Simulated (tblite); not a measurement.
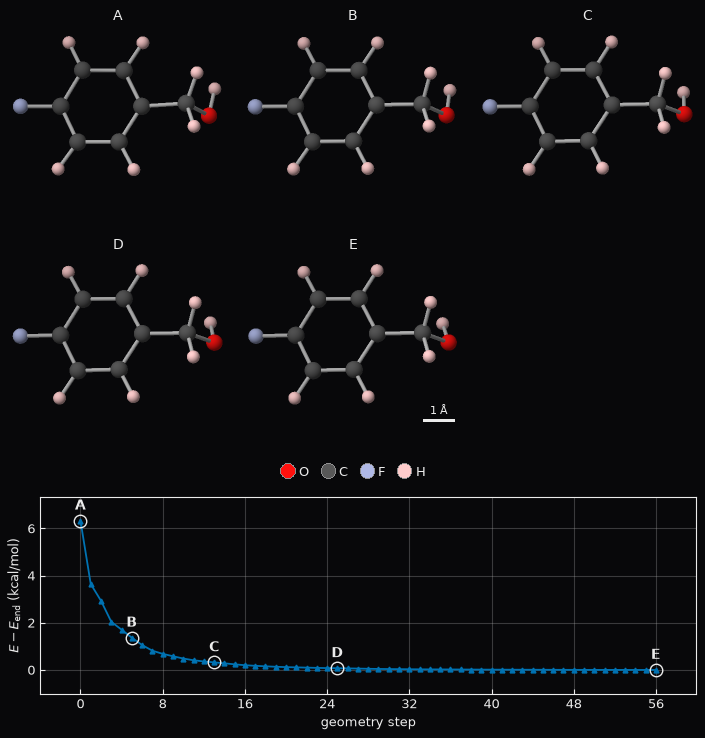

Frames of a relaxation of C7H7FO, marked on the history of the run. A ball-and-stick model, seen at a tilt.

All numbers below come from GFN2-xTB geometry optimisation, gas phase in tblite. 

> Describe the path.

The largest move after the best rigid fit is that of an H atom, 0.35 Å. Largest moves by element: H 0.35 Å, O 0.18 Å, C 0.06 Å, F 0.04 Å. Among the contacts that change: H–O 1.008 → 0.964 Å, C–H 1.120 → 1.092 Å, C–C 1.401 → 1.383 Å, C–H 1.082 → 1.101 Å. Bond angles that change, for instance: O–C–C 105.3° → 112.0°, C–C–H 115.6° → 109.8°, C–O–H 103.9° → 108.8°. Groups turn about C–O by about 35°. Over 56 geometry steps the energy falls by 6.33 kcal/mol. The run took 0.37 s on 1 thread of Arm Neoverse V1, with other jobs on the host. From step 0 to 5: the O atom moves most (0.09 Å), energy −4.97 kcal/mol. From step 5 to 13: the O atom moves most (0.11 Å), energy −1.05 kcal/mol. From step 13 to 25: an H atom moves most (0.12 Å), energy −0.25 kcal/mol. From step 25 to 56: an H atom moves most (0.10 Å), energy −0.07 kcal/mol.

```
step  E − E(0), kcal/mol
   0                0.00
   1               -2.69
   2               -3.40
   3               -4.29
   4               -4.62
   5               -4.97
   6               -5.28
   7               -5.52
   8               -5.65
   9               -5.75
  10               -5.85
  12               -5.97
  15               -6.09
  17               -6.16
  20               -6.21
  22               -6.23
  25               -6.26
  27               -6.27
  29               -6.29
  32               -6.30
  34               -6.31
  37               -6.31
  39               -6.32
  41               -6.32
  44               -6.32
  46               -6.33
  49               -6.33
  51               -6.33
  54               -6.33
  56               -6.33
```
